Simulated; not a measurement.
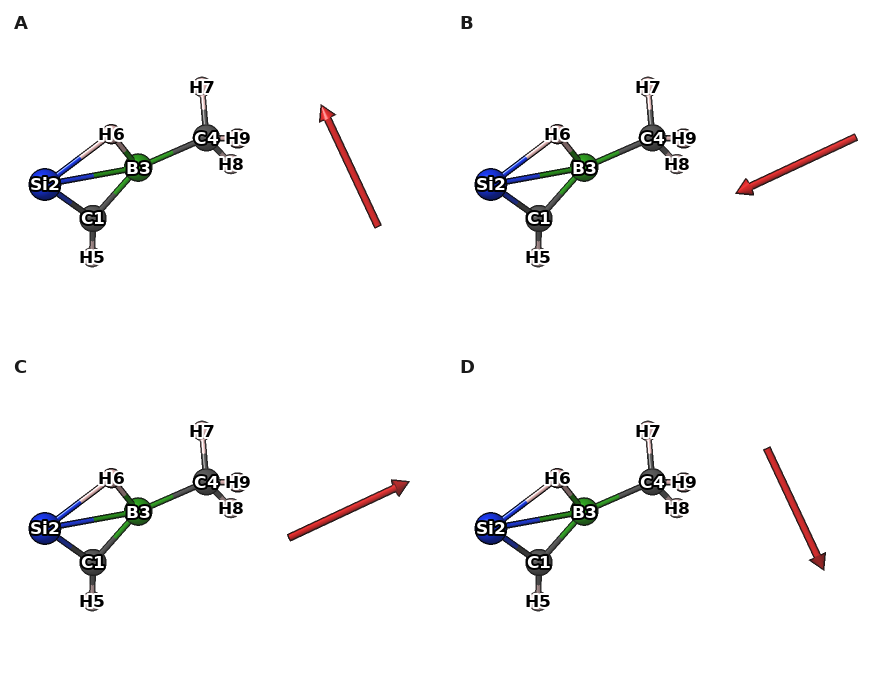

The same molecule four times, each with an arrow. Computed geometry: PBE0-D4/def2-TZVP optimisation. No frequency run is at hand to confirm it as a minimum. Method: RKS PBE0-D4/def2-TZVP.

**Which arrow points along the dipole moment, from the negative to the positive end?**

C. The dipole moment is 0.51 D; it points from the side of Si2 to the side of H7, H8, H9 (the outermost atoms at the two ends).

Run time: the PBE0-D4/def2-TZVP run behind this (9 atoms in its input) took 41 s of wall time on 2 threads of Arm Neoverse N1. The host was shared, and the program was a development build.
